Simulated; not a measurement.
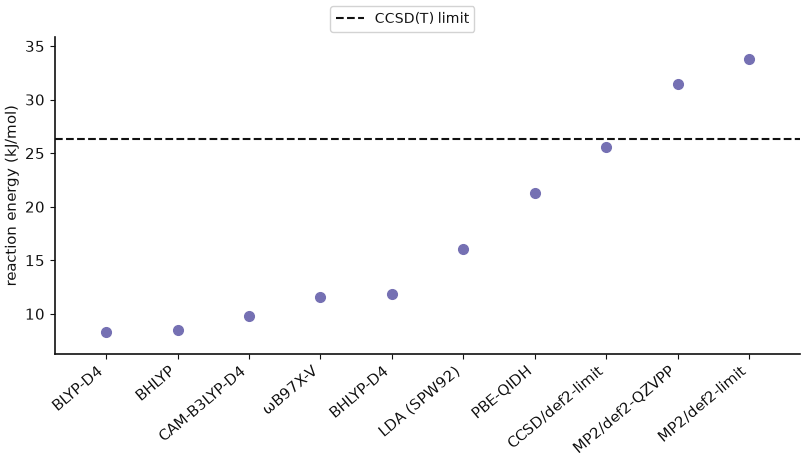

Electronic reaction energy of C₃H₆F₂O (CCOC(F)F) + HF (F) → C₂H₃F₃O (FCOC(F)F) + CH₄ (C) (SMILES in brackets) at several levels (functionals in def2-TZVPP unless a basis is named), isolated molecules at PBE0-D4 triple-zeta geometries, minima by their frequencies, no zero-point or thermal terms. The line is frozen-core CCSD(T) at the basis limit (MP2 extrapolated from triple and quadruple zeta, plus CCSD(T) less MP2 in a smaller set). PBE-QIDH holds a correlation term that converges slowly with the basis, so part of the distance to the limit is basis error. No dispersion term is added to BHLYP and PBE-QIDH. The distance of MP2/def2-QZVPP to the limit includes basis error. The limit lies 6.0 kJ/mol from CCSD(T)/def2-TZVPP, so the line itself is uncertain by a part of that.

What do zero-point energy and temperature add?

Answer. Zero-point change 0.7 kJ/mol; at 298.15 K and 1 bar the CCSD(T) limit plus thermal terms gives an enthalpy of reaction of 26.2 and a free energy of 26.0 kJ/mol (harmonic PBE0-D4 modes, ideal gas).

Which level comes closest to the line (CCSD(T) limit), and which misses most?

Answer. Closest CCSD/def2-limit (25.6 kJ/mol), against 26.3 kJ/mol; farthest BLYP-D4 (8.3 kJ/mol).

Note: one conformer of each flexible molecule.
